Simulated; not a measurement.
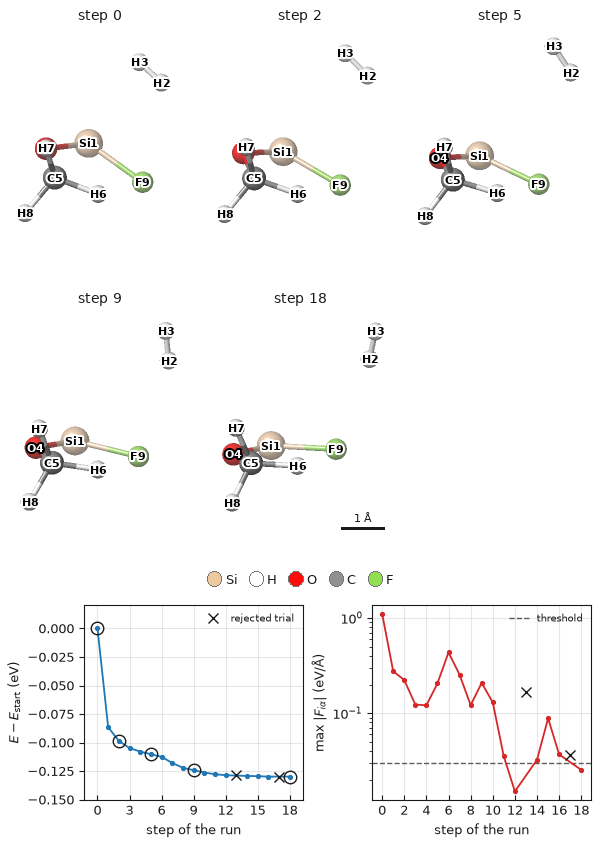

Frames of a relaxation of CH5FOSi, marked on the history of the run. A ball-and-stick model, seen from a free direction.

The run was meant to prepare an end point of a later path (reaction) calculation, from a guessed geometry; whether the relaxed structure still is that end point isn't judged here.

The calculation used RKS PBE0/6-31G*. Set-up: no spin polarisation; force threshold 0.03 eV/Å; at most 50 steps.

**What happens along the run?**

H3 moves most after the best rigid fit: 1.00 Å. By element the largest moves are H 1.00 Å, Si 0.64 Å, O 0.63 Å, F 0.42 Å, C 0.11 Å. Near-neighbour distances that change, for instance: H2–H3 0.708 → 0.745 Å. The energy falls by 0.130 eV in 16 accepted moves (18 points after the start). Largest force component: 1.1 eV/Å at the start, 0.025 eV/Å at the end. The line search rejected the trial steps at points 13, 17 of the run, counted from 0. The forces were under the threshold at step 12 (counted from 0), but the run went on from there. Cost: 63 s on 1 thread of Arm Neoverse V1, on a shared host, peak memory 0.17 GiB. From step 0 to 2: H3 moves most (0.29 Å), energy −0.099 eV. From step 2 to 5: H3 moves most (0.27 Å), energy −0.012 eV. From step 5 to 9: H3 moves most (0.28 Å), energy −0.014 eV. From step 9 to 18: H3 moves most (0.24 Å), energy −0.006 eV.

```json
{"step": "0", "E − E(0), eV": "0.0000", "largest force component, eV/Å": "1.1087", "note": ""}
{"step": "1", "E − E(0), eV": "-0.0865", "largest force component, eV/Å": "0.2760", "note": ""}
{"step": "2", "E − E(0), eV": "-0.0985", "largest force component, eV/Å": "0.2231", "note": ""}
{"step": "3", "E − E(0), eV": "-0.1048", "largest force component, eV/Å": "0.1234", "note": ""}
{"step": "4", "E − E(0), eV": "-0.1078", "largest force component, eV/Å": "0.1210", "note": ""}
{"step": "5", "E − E(0), eV": "-0.1102", "largest force component, eV/Å": "0.2055", "note": ""}
{"step": "6", "E − E(0), eV": "-0.1125", "largest force component, eV/Å": "0.4341", "note": ""}
{"step": "7", "E − E(0), eV": "-0.1178", "largest force component, eV/Å": "0.2539", "note": ""}
{"step": "8", "E − E(0), eV": "-0.1221", "largest force component, eV/Å": "0.1217", "note": ""}
{"step": "9", "E − E(0), eV": "-0.1242", "largest force component, eV/Å": "0.2083", "note": ""}
{"step": "10", "E − E(0), eV": "-0.1262", "largest force component, eV/Å": "0.1299", "note": ""}
{"step": "11", "E − E(0), eV": "-0.1277", "largest force component, eV/Å": "0.0352", "note": ""}
{"step": "12", "E − E(0), eV": "-0.1286", "largest force component, eV/Å": "0.0151", "note": ""}
{"step": "13", "E − E(0), eV": "-0.1283", "largest force component, eV/Å": "0.1688", "note": "rejected"}
{"step": "14", "E − E(0), eV": "-0.1292", "largest force component, eV/Å": "0.0325", "note": ""}
{"step": "15", "E − E(0), eV": "-0.1294", "largest force component, eV/Å": "0.0885", "note": ""}
{"step": "16", "E − E(0), eV": "-0.1298", "largest force component, eV/Å": "0.0369", "note": ""}
{"step": "17", "E − E(0), eV": "-0.1298", "largest force component, eV/Å": "0.0368", "note": "rejected"}
{"step": "18", "E − E(0), eV": "-0.1298", "largest force component, eV/Å": "0.0254", "note": ""}
```

Limits of the set-up: the start holds two separate molecules, 2.6 Å apart at their closest, whose relative position is a soft coordinate and is computed without a dispersion correction.
